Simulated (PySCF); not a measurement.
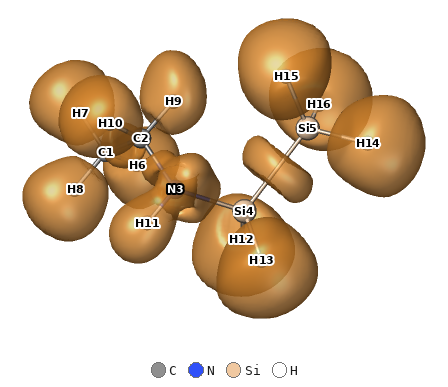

The picture shows: C2H11NSi2 (SMILES CCN[SiH2][SiH3]). Isosurface of the ELF at 0.75 (orange), seen at a tilt. Only the valence region is drawn (cores and ρ < 0.01 e/Å³ removed).

Geometry: GFN2-xTB.

These are results of wB97X-D/def2-SVPD, SCF density, gas phase (PySCF 2.14.0), not measurements.

```csv
atom,x (Å),y (Å),z (Å)
C,-2.2092,0.2283,-0.3637
C,-1.1545,0.2236,0.7419
N,-0.2724,-0.9168,0.6906
Si,1.0773,-1.0366,-0.3756
Si,2.3809,0.8454,-0.1154
H,-1.7274,0.2663,-1.3378
H,-2.8631,1.0904,-0.2598
H,-2.8135,-0.6755,-0.3117
H,-0.5410,1.1248,0.6599
H,-1.6524,0.2401,1.7191
H,-0.7764,-1.7709,0.8817
H,0.7088,-1.2440,-1.7965
H,1.6901,-2.2996,0.0539
H,3.8027,0.5075,-0.0020
H,2.0652,1.6627,1.0619
H,2.2774,1.7631,-1.2579
```

Identify the bonds, lone pairs and shells in this picture.

At this value the surface marks out one region between bonded C–C atoms (shared pairs), one region between bonded Si–Si atoms (shared pairs), ten regions around hydrogen nuclei and one joined region spread over several atoms (H, N), in which their bonds and any lone pairs are merged.

Values along some short contacts:
C–N (1.44 Å): the ELF peaks at about 0.95 between the atoms (localised, covalent bonding). C–C (1.53 Å): the ELF peaks at about 0.95 between the atoms: a shared electron pair.

The TDDFT wB97X-D/def2-SVPD run behind this (16 atoms in its input) took 69 s of wall time on one thread of Arm Neoverse N1, with a peak memory of 0.83 GiB. The host was shared with other jobs.
